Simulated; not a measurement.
## Al(100) / 5 layers LiF / Al(100) under bias

Aim: the current through Al(100) / 5 layers LiF / Al(100) against voltage, with the density solved under bias.

Main program and level: unnamed code; plane-wave DFT, PBE+D3(BJ), PAW files; relaxation of a short slab with its lowest layers held, in the first sound run; inputs show where later runs differ.

**1. Starting point**

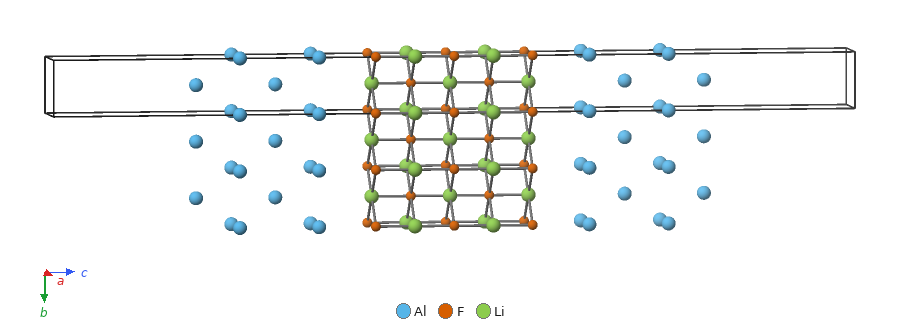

The starting structure, seen from the side, with the c axis across the page (aluminium blue, fluorine orange, lithium green). 1×3×1 cells are drawn. Some periodic images of atoms are drawn too.

The cell holds 18 atoms: 8 Al, 5 F and 5 Li. Cell: a = 2.862 Å, b = 2.862 Å, c = 40.952 Å, α = 90.0°, β = 90.0°, γ = 90.0°. It derives from LiF and Al. Vacuum lies along c.

**2. Relaxing the junction's middle**

The distances at the junction aren't known in advance. A short slab of four layers a side finds them cheaply; its lowest layers are held. D3(BJ) dispersion is added in case the barrier binds weakly; it also acts between the metal's atoms, where it tends to overbind.

input.yaml reads:

```yaml
crystal:
  lattice:
    - [2.862347037, 0.0, 0.0]
    - [0.0, 2.862347037, 0.0]
    - [0.0, 0.0, 40.9522084805]
  atoms:
    - { symbol: Al, position: [0.5, 0.5, 0.1465122449] }
    - { symbol: Al, position: [0.0, 0.0, 0.1959353426] }
    - { symbol: Al, position: [0.5, 0.5, 0.2453584403] }
    - { symbol: Al, position: [0.0, 0.0, 0.294781538] }
    - { symbol: F, position: [0.0, 0.0, 0.3655957897] }
    - { symbol: Li, position: [0.5, 0.5, 0.3655957897] }
    - { symbol: F, position: [0.5, 0.5, 0.4144838642] }
    - { symbol: Li, position: [0.0, 0.0, 0.4144838642] }
    - { symbol: F, position: [0.0, 0.0, 0.4633719388] }
    - { symbol: Li, position: [0.5, 0.5, 0.4633719388] }
    - { symbol: F, position: [0.5, 0.5, 0.5122600133] }
    - { symbol: Li, position: [0.0, 0.0, 0.5122600133] }
    - { symbol: F, position: [0.0, 0.0, 0.5611480878] }
    - { symbol: Li, position: [0.5, 0.5, 0.5611480878] }
    - { symbol: Al, position: [0.0, 0.0, 0.6319623395] }
    - { symbol: Al, position: [0.5, 0.5, 0.6813854372] }
    - { symbol: Al, position: [0.0, 0.0, 0.7308085349] }
    - { symbol: Al, position: [0.5, 0.5, 0.7802316326] }
kpoints:
  mp_grid: { grid: [9, 9, 1] }
hamiltonian:
  xc: pbe
  dispersion: d3bj
scf:
  occupations: { method: fermi_dirac, width: 0.1 }
relax:
  f_tol: 0.03
  max_steps: 80
  constraints: [{ sites: [0, 1] }]
output:
  write_potential: true
  write_density: true
  volumetric_format: npy
```

The run is started by

```
dft run input.yaml --threads 8 --pin off --max-ram 14336MiB --backend cpu --events-out ev --progress --plain --runs-dir out
```

Numbers of over 12 decimals in the logs are rounded to 6 here.

The log of the run:

```text
Warning: crystal.symmetry: narrowed to the stabiliser of the relax constraints — unitary ops 16 → 8; lowered at sites 0, 1, 16, 17 (the operations that carried what is held of a site onto what its image site leaves free; the constrained walk keeps no symmetry that its constraints do not admit)
Engine: dft, aarch64-unknown-linux-gnu
Pseudopotentials: kind: paw
Pseudopotential: Al, paw, valence charge 3, recommended cutoff 420 eV (normal), Al.paw
Pseudopotential: F, paw, valence charge 7, recommended cutoff 420 eV (normal), F.paw
Pseudopotential: Li, paw, valence charge 3, recommended cutoff 420 eV (normal), Li.paw
Functional definition: PBE
  parameter kappa = 0.804
  parameter beta = 0.066725
  exchange = pbe_x(kappa = kappa, mu = beta*pi^2/3)
  correlation = pbe_c(beta = beta)
Crystal: 18 atoms, lattice volume = 335.523 Å³
Basis set: ecut = 420 eV, 6565 PW (Γ), exchange–correlation on 40×40×576 points (8 copies of the dense FFT grid, shifted against one another)
Bands: 55, of which v1, the nominal top of the filled ones, is band 37 counted from 1 (36 counted from 0)
Symmetry: 8 space group operations
k-points: 15 of 81
Non-local potential: Al, projectors of the file, l = 0: 2, l = 1: 2, l = 2: 1
Non-local potential: F, projectors of the file, l = 0: 2, l = 1: 2, l = 2: 1
Non-local potential: Li, projectors of the file, l = 0: 3, l = 1: 2, l = 2: 1
PAW form: soft (Blöchl's): semilocal exchange-correlation on the pseudo side does not see the compensation charge
PAW one-centre angular grid: Al, 110 points (default); XC on 64 Gauss nodes
PAW one-centre angular grid: F, 110 points (default); XC on 64 Gauss nodes
PAW one-centre angular grid: Li, 110 points (default); XC on 64 Gauss nodes
Initial density: superposition of atomic densities (neutral atoms: chi_scale 0, normalization atom), corrected by the library's trained network
Initial wavefunctions: pseudopotential atomic-orbital guess
Functional: x = pbe(κ = 0.804, μ = 0.219515), c = pbe(β = 0.066725)
SCF iter   1: F=—  HF=-9382.409024 eV  |F-HF|=—  |Δ(HF+E_count)|=         —  Δρ=1.28e-3  dr2=9.09e-2  ethr=1.77e-3  ⟨swp⟩=8.6  Hψ=4243  notcnv=0  defer=31
preconditioner: auto → LDOS  [metal: Δε(μ)=0.068 eV  Ē_g=8.942 eV  σ=0.100 eV  W_gap=0.17  n_scr=26 (ndim 8)  ℏωp=14.9 eV  f_vac=0.269  D(μ)=5.69/eV (n_scr^D=22)  β→1.0]
SCF iter   2: F=—  HF=-9382.407637 eV  |F-HF|=—  |Δ(HF+E_count)|=   1.39e-3  Δρ=1.21e-3  dr2=6.37e-3  ethr=1.23e-4  ⟨swp⟩=2.5  Hψ=1288  notcnv=0  defer=77
SCF iter   3: F=—  HF=-9382.410587 eV  |F-HF|=—  |Δ(HF+E_count)|=   2.95e-3  Δρ=2.14e-3  dr2=9.92e-3  ethr=8.61e-6  ⟨swp⟩=2.2  Hψ=1157  notcnv=0  defer=77
SCF iter   4: F=—  HF=-9382.407746 eV  |F-HF|=—  |Δ(HF+E_count)|=   2.84e-3  Δρ=3.81e-4  dr2=3.35e-4  ethr=8.61e-6  ⟨swp⟩=2.1  Hψ=1209  notcnv=0  defer=76
SCF iter   5: F=—  HF=-9382.407644 eV  |F-HF|=—  |Δ(HF+E_count)|=   1.03e-4  Δρ=7.33e-5  dr2=1.68e-5  ethr=4.52e-7  ⟨swp⟩=2.9  Hψ=1450  notcnv=0  defer=75
SCF iter   6: F=-9382.407640 eV  HF=-9382.407643 eV  |F-HF|=2.59e-6  |Δ(HF+E_count)|=   6.27e-7  Δρ=3.74e-5  dr2=3.88e-6  ethr=2.27e-8  ⟨swp⟩=11.1  Hψ=6679  notcnv=0
SCF 1 converged in 6 iterations: F = -9382.407640 eV  dr2 = 3.88e-6
  greatest PAW one-centre occupation: 1.000 electrons in one spin orbital (limit 2), on the Li atom at site 7 (counted from 0), in its partial waves of l = 0
relax step   1: F+E_penalty+E_count = -9382.40764042 eV  Δ(F+E_penalty+E_count) = +0.000e0 eV  max|allowed force component| = 1.249e-1 eV/Å  Δτ_max = 0.0000 Å  (6 SCF iters, dr2 threshold 2.25e-5 eV, accepted)
Initial density: handed on by an earlier stage of this run
Initial wavefunctions: those handed on with the density
iter 1 solved again at ethr=7.40e-5 eV; its pass at ethr=3.10e-3 eV (dr2=5.48e-2 eV) is discarded
SCF iter   1: F=—  HF=-9382.423306 eV  |F-HF|=—  |Δ(HF+E_count)|=         —  Δρ=1.31e-3  dr2=5.09e-2  ethr=7.40e-5  ⟨swp⟩=1.1  Hψ=2428  notcnv=0  defer=113
preconditioner: auto → LDOS  [metal: Δε(μ)=0.034 eV  Ē_g=8.814 eV  σ=0.100 eV  W_gap=0.08  n_scr=26 (ndim 8)  ℏωp=14.9 eV  f_vac=0.269  D(μ)=5.51/eV (n_scr^D=22)  β→1.0]
SCF iter   2: F=—  HF=-9382.416548 eV  |F-HF|=—  |Δ(HF+E_count)|=   6.76e-3  Δρ=5.52e-4  dr2=4.91e-3  ethr=6.88e-5  ⟨swp⟩=2.3  Hψ=928  notcnv=0  defer=113
SCF iter   3: F=—  HF=-9382.416354 eV  |F-HF|=—  |Δ(HF+E_count)|=   1.95e-4  Δρ=4.71e-4  dr2=1.55e-3  ethr=6.64e-6  ⟨swp⟩=2.1  Hψ=1285  notcnv=0  defer=110
SCF iter   4: F=—  HF=-9382.416143 eV  |F-HF|=—  |Δ(HF+E_count)|=   2.11e-4  Δρ=4.11e-4  dr2=4.24e-4  ethr=2.10e-6  ⟨swp⟩=2.1  Hψ=1159  notcnv=0  defer=110
SCF iter   5: F=—  HF=-9382.416953 eV  |F-HF|=—  |Δ(HF+E_count)|=   8.10e-4  Δρ=7.22e-5  dr2=3.05e-5  ethr=5.73e-7  ⟨swp⟩=2.0  Hψ=1140  notcnv=0  defer=110
SCF iter   6: F=—  HF=-9382.416950 eV  |F-HF|=—  |Δ(HF+E_count)|=   3.12e-6  Δρ=1.99e-5  dr2=3.04e-6  ethr=4.12e-8  ⟨swp⟩=2.4  Hψ=1097  notcnv=0  defer=110
SCF iter   7: F=-9382.416950 eV  HF=-9382.416950 eV  |F-HF|=8.61e-8  |Δ(HF+E_count)|=   1.28e-7  Δρ=6.81e-6  dr2=4.35e-7  ethr=1.32e-9  ⟨swp⟩=10.0  Hψ=5721  notcnv=0
SCF 2 converged in 7 iterations: F = -9382.416950 eV  dr2 = 4.35e-7
  Residual-converged pass: ⟨swp⟩=1.0  Hψ=885  notcnv=0  max |occ|·‖R‖ = 7.0e-9 eV (tolerance 1.0e-8 eV)  dr2=4.35e-7  dr2_onsite=4.45e-9  max |Δocc| = 4.4e-12
  greatest PAW one-centre occupation: 1.000 electrons in one spin orbital (limit 2), on the Li atom at site 9 (counted from 0), in its partial waves of l = 0
relax step   2: F+E_penalty+E_count = -9382.41694970 eV  Δ(F+E_penalty+E_count) = -9.309e-3 eV  max|allowed force component| = 3.237e-2 eV/Å  Δτ_max = 0.0647 Å  (7 SCF iters, dr2 threshold 9.74e-7 eV, accepted)
SCF iter   1: F=—  HF=-9382.424748 eV  |F-HF|=—  |Δ(HF+E_count)|=         —  Δρ=1.20e-3  dr2=1.42e-1  ethr=4.90e-4  ⟨swp⟩=4.0  Hψ=1896  notcnv=0  defer=110
preconditioner: auto → LDOS  [metal: Δε(μ)=0.038 eV  Ē_g=8.905 eV  σ=0.100 eV  W_gap=0.10  n_scr=26 (ndim 8)  ℏωp=14.9 eV  f_vac=0.267  D(μ)=5.07/eV (n_scr^D=20)  β→1.0]
SCF iter   2: F=—  HF=-9382.419350 eV  |F-HF|=—  |Δ(HF+E_count)|=   5.40e-3  Δρ=4.04e-4  dr2=3.19e-3  ethr=1.91e-4  ⟨swp⟩=1.2  Hψ=969  notcnv=0  defer=112
SCF iter   3: F=—  HF=-9382.419175 eV  |F-HF|=—  |Δ(HF+E_count)|=   1.75e-4  Δρ=2.00e-4  dr2=5.78e-4  ethr=4.30e-6  ⟨swp⟩=2.1  Hψ=1017  notcnv=0  defer=112
SCF iter   4: F=—  HF=-9382.419155 eV  |F-HF|=—  |Δ(HF+E_count)|=   2.00e-5  Δρ=1.90e-4  dr2=9.72e-5  ethr=7.81e-7  ⟨swp⟩=2.1  Hψ=1180  notcnv=0  defer=112
SCF iter   5: F=—  HF=-9382.420055 eV  |F-HF|=—  |Δ(HF+E_count)|=   9.00e-4  Δρ=7.71e-5  dr2=1.79e-5  ethr=1.31e-7  ⟨swp⟩=2.2  Hψ=1205  notcnv=0  defer=112
SCF iter   6: F=—  HF=-9382.420052 eV  |F-HF|=—  |Δ(HF+E_count)|=   3.16e-6  Δρ=1.50e-5  dr2=1.04e-6  ethr=2.42e-8  ⟨swp⟩=2.1  Hψ=1149  notcnv=0  defer=112
SCF iter   7: F=—  HF=-9382.420052 eV  |F-HF|=—  |Δ(HF+E_count)|=   5.13e-8  Δρ=6.92e-6  dr2=1.38e-7  ethr=1.35e-10  ⟨swp⟩=10.0  Hψ=5176  notcnv=0
SCF iter   8: F=-9382.420052 eV  HF=-9382.420052 eV  |F-HF|=6.43e-9  |Δ(HF+E_count)|=   1.42e-8  Δρ=1.64e-6  dr2=1.45e-8  ethr=1.35e-10  ⟨swp⟩=8.9  Hψ=4610  notcnv=0
SCF 3 converged in 8 iterations: F = -9382.420052 eV  dr2 = 1.45e-8
relax step   3: F+E_penalty+E_count = -9382.42005230 eV  Δ(F+E_penalty+E_count) = -3.103e-3 eV  max|allowed force component| = 3.059e-2 eV/Å  Δτ_max = 0.0590 Å  (8 SCF iters, accepted)
SCF iter   1: F=—  HF=-9382.420378 eV  |F-HF|=—  |Δ(HF+E_count)|=         —  Δρ=5.20e-4  dr2=6.54e-3  ethr=2.57e-4  ⟨swp⟩=2.5  Hψ=1332  notcnv=0  defer=103
preconditioner: auto → LDOS  [metal: Δε(μ)=0.040 eV  Ē_g=8.934 eV  σ=0.100 eV  W_gap=0.10  n_scr=26 (ndim 8)  ℏωp=14.9 eV  f_vac=0.267  D(μ)=5.16/eV (n_scr^D=20)  β→1.0]
SCF iter   2: F=—  HF=-9382.419956 eV  |F-HF|=—  |Δ(HF+E_count)|=   4.22e-4  Δρ=3.23e-4  dr2=5.25e-4  ethr=8.84e-6  ⟨swp⟩=2.0  Hψ=1195  notcnv=0  defer=107
SCF iter   3: F=—  HF=-9382.419791 eV  |F-HF|=—  |Δ(HF+E_count)|=   1.65e-4  Δρ=8.76e-5  dr2=7.85e-5  ethr=7.09e-7  ⟨swp⟩=2.1  Hψ=1132  notcnv=0  defer=107
SCF iter   4: F=—  HF=-9382.420705 eV  |F-HF|=—  |Δ(HF+E_count)|=   9.14e-4  Δρ=7.44e-5  dr2=1.66e-5  ethr=1.06e-7  ⟨swp⟩=2.0  Hψ=1192  notcnv=0  defer=107
SCF iter   5: F=—  HF=-9382.420702 eV  |F-HF|=—  |Δ(HF+E_count)|=   3.31e-6  Δρ=1.67e-5  dr2=2.12e-6  ethr=2.24e-8  ⟨swp⟩=2.1  Hψ=1095  notcnv=0  defer=107
SCF iter   6: F=—  HF=-9382.420702 eV  |F-HF|=—  |Δ(HF+E_count)|=   7.49e-8  Δρ=4.79e-6  dr2=2.59e-7  ethr=2.87e-9  ⟨swp⟩=2.1  Hψ=1056  notcnv=0  defer=107
SCF iter   7: F=-9382.420702 eV  HF=-9382.420702 eV  |F-HF|=5.60e-9  |Δ(HF+E_count)|=   6.61e-9  Δρ=1.61e-6  dr2=1.57e-8  ethr=1.35e-10  ⟨swp⟩=9.2  Hψ=4683  notcnv=0
SCF 4 converged in 7 iterations: F = -9382.420702 eV  dr2 = 1.57e-8
relax step   4: F+E_penalty+E_count = -9382.42070209 eV  Δ(F+E_penalty+E_count) = -6.498e-4 eV  max|allowed force component| = 5.857e-3 eV/Å  Δτ_max = 0.0136 Å  (7 SCF iters, accepted)
NSCF: frozen V_eff on 15 k-points
the band table was solved once a step of the walk had ended and its energy, with any forces and stress, was formed, with the checks that follow a solve (5408 applications of the Hamiltonian). They found nothing against the state; the energy, forces and stress were not computed again (output.eigenvalues in the input reference)
WARN: The output density's exchange-correlation potential varies sharply where the density is thin. Do not read a vacuum level from v_tot or v_xc, or from such a field of the output density. On a cell that repeats whose density bears no net charge and no dipole along the vacuum's axis use v_es (v_loc + v_h of the components); under efield.dipole_correction with no amplitude use v_es + v_field, which holds any externa [...]
SCF converged after 7 iterations
Free energy (F): -9382.420702 eV
Harris-Foulkes:  -9382.420702 eV  (|F-HF|=5.60e-9)
Internal energy: -9382.263148 eV  (E = F + TS)
E sigma→0 (E₀):  -9382.341925 eV
Entropy (-TS):   -0.157554 eV (-8.753 meV/atom)
Fermi energy:    2.987719 eV
--- Per-component energies (eV) ---
  E_band       = -738.266789
  E_kinetic    = 1322.149661
  E_local      = -106651.860113  (includes V_loc(G=0)·N_el)
  E_nonlocal   = 285.379935
  E_hartree    = 52770.801184
  E_xc         = -770.386832
  E_vxc        = -811.741298  (∫ρ·V_xc dr)
  E_paw        = -4846.821603  (= ΣΔE_a)
  E_vpaw       = -423.824104  (= ΣTr[D̂ρ^β])
  E_aug_tail   = 0.010894  (compensation charges beyond the density's cutoff)
  E_ewald      = 48512.253159
  E_disp       = -3.789433  (pairwise vdW)
  E_smearing   = -0.157554  (= −TS)
  E_closure    = 0.000000  (closes the sum)
  Σ components = -9382.420702   (vs F -9382.420702, Δ=0.00e0)
--- Forces (eV/Å), atoms counted from 1 ---
  atom   1  Al     0.00000000     0.00000000    -0.09139928
  atom   2  Al    -0.00000000     0.00000000     0.08818980
  atom   3  Al    -0.00000000     0.00000000    -0.00262670
  atom   4  Al     0.00000000     0.00000000     0.00009251
  atom   5  F     -0.00000000     0.00000000     0.00476793
  atom   6  Li    -0.00000000     0.00000000     0.00446565
  atom   7  F     -0.00000000     0.00000000     0.00072022
  atom   8  Li    -0.00000000     0.00000000     0.00122204
  atom   9  F      0.00000000     0.00000000    -0.00076470
  atom  10  Li     0.00000000     0.00000000     0.00076371
  atom  11  F      0.00000000     0.00000000    -0.00226277
  atom  12  Li     0.00000000     0.00000000     0.00038428
  atom  13  F      0.00000000     0.00000000    -0.00585682
  atom  14  Li     0.00000000     0.00000000    -0.00330967
  atom  15  Al     0.00000000     0.00000000     0.00451463
  atom  16  Al    -0.00000000     0.00000000     0.00208276
  atom  17  Al     0.00000000     0.00000000    -0.00507809
  atom  18  Al    -0.00000000     0.00000000     0.00389918
  max |Σ_I F_I| component: 1.95e-4 eV/Å
--- Band table (eV; the first three rows and the last of 15) ---
  k-point 0: bands = [... 33 lower, 1.0581, 1.1156, 4.4141, 4.5279, 6.6906, 6.7914, 7.5971, 8.0508, ... 14 higher]
  k-point 1: bands = [... 33 lower, 1.2550, 1.3123, 4.6102, 4.7195, 5.9556, 6.0167, 6.8920, 6.9676, ... 14 higher]
  k-point 2: bands = [... 33 lower, 1.8425, 1.8989, 2.9271, 2.9929, 4.1476, 4.1945, 5.2358, 5.3506, ... 14 higher]
  k-point 14: bands = [... 33 lower, 2.0458, 2.1081, 2.6137, 2.6158, 3.2382, 3.2945, 3.5091, 3.5528, ... 14 higher]
--- Relaxed structure (4 steps of the walk, 4 accepted, 0 SCFs on fresh bases) ---
  F+E_penalty+E_count = -9382.42070209 eV   max|allowed force component| = 5.857e-3 eV/Å
  atoms:
    - { symbol: Al, position: [0.5, 0.5, 0.146512] }
    - { symbol: Al, position: [0.0, 0.0, 0.195935] }
    - { symbol: Al, position: [0.5, 0.5, 0.246940] }
    - { symbol: Al, position: [0, 0.0, 0.297045] }
    - { symbol: F, position: [0, 0.0, 0.365918] }
    - { symbol: Li, position: [0.5, 0.5, 0.366390] }
    - { symbol: F, position: [0.5, 0.5, 0.414746] }
    - { symbol: Li, position: [0, 0.0, 0.414735] }
    - { symbol: F, position: [0, 0.0, 0.463298] }
    - { symbol: Li, position: [0.5, 0.5, 0.463297] }
    - { symbol: F, position: [0.5, 0.5, 0.511850] }
    - { symbol: Li, position: [0, 0.0, 0.511859] }
    - { symbol: F, position: [0, 0.0, 0.560678] }
    - { symbol: Li, position: [0.5, 0.5, 0.560209] }
    - { symbol: Al, position: [0, 0.0, 0.629524] }
    - { symbol: Al, position: [0.5, 0.5, 0.679971] }
    - { symbol: Al, position: [0, 0.0, 0.731591] }
    - { symbol: Al, position: [0.5, 0.5, 0.782023] }
```

Elapsed: 13 s, on 8 threads of Arm Neoverse V2, shared host; peak memory 1.1 GiB; 95 s of CPU time.

Step by step:

```
step  energy less that of the first step (eV)  largest force component (eV/Å)
   1                                   0.0000                          0.1249
   2                                  -0.0093                          0.0324
   3                                  -0.0124                          0.0306
   4                                  -0.0131                          0.0059
```

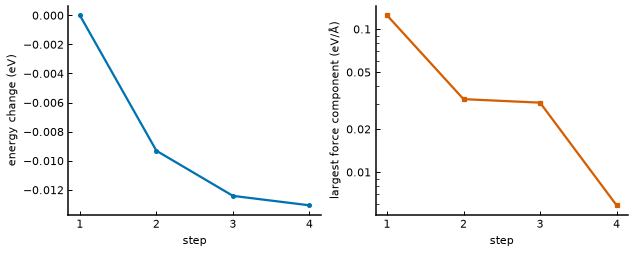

Energy and largest force along the relaxation.

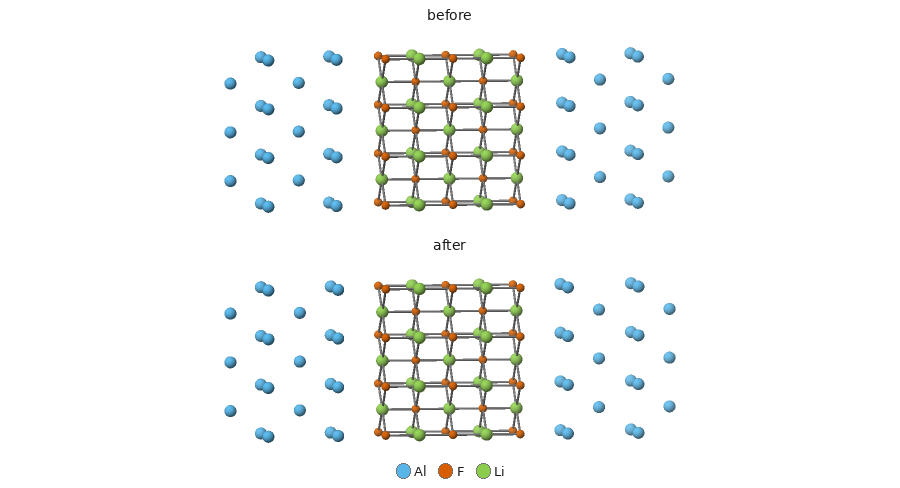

Before and after, at one scale.

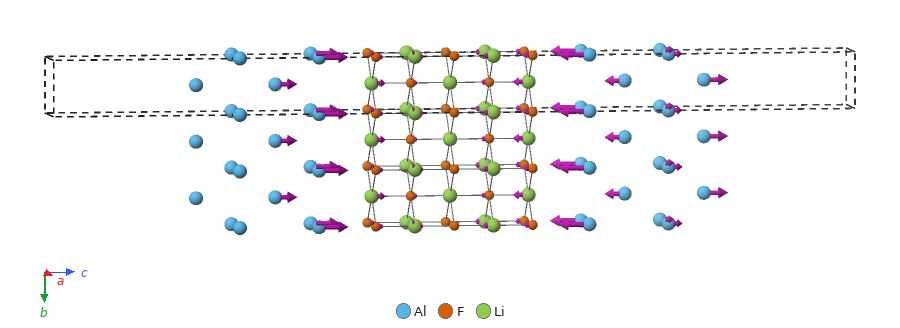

Displacements in the relaxation, exaggerated; the longest in the cell stands for 0.10 Å. 1×3×1 cells are drawn. Some periodic images of atoms are drawn too.

The atoms that moved most (Å):

```
atom     dx     dy      dz  length
Al15  0.000  0.000  -0.100   0.100
 Al4  0.000  0.000   0.093   0.093
Al18  0.000  0.000   0.073   0.073
 Al3  0.000  0.000   0.065   0.065
Al16  0.000  0.000  -0.058   0.058
Li14  0.000  0.000  -0.038   0.038
 Li6  0.000  0.000   0.033   0.033
Al17  0.000  0.000   0.032   0.032
```

Numbers from this step:

```
free energy             : -9382.4207 eV
energy at zero smearing : -9382.3419 eV
Fermi energy            : 2.988 eV
```

The largest force component on a free atom ends at 0.0059 eV/Å, under the tolerance of 0.03, after 4 steps.

(Continued in part 2 of 2.)

[Logs are printed without paths, hosts, clocks, repeated set-up lines and the standing remarks that a program may print on its own settings, such as how far it seeks lower states.]

[Hosts, paths, dates, database ids (printed as entryN), source tags and the programs' standing remarks are cut or masked in the printed files.]
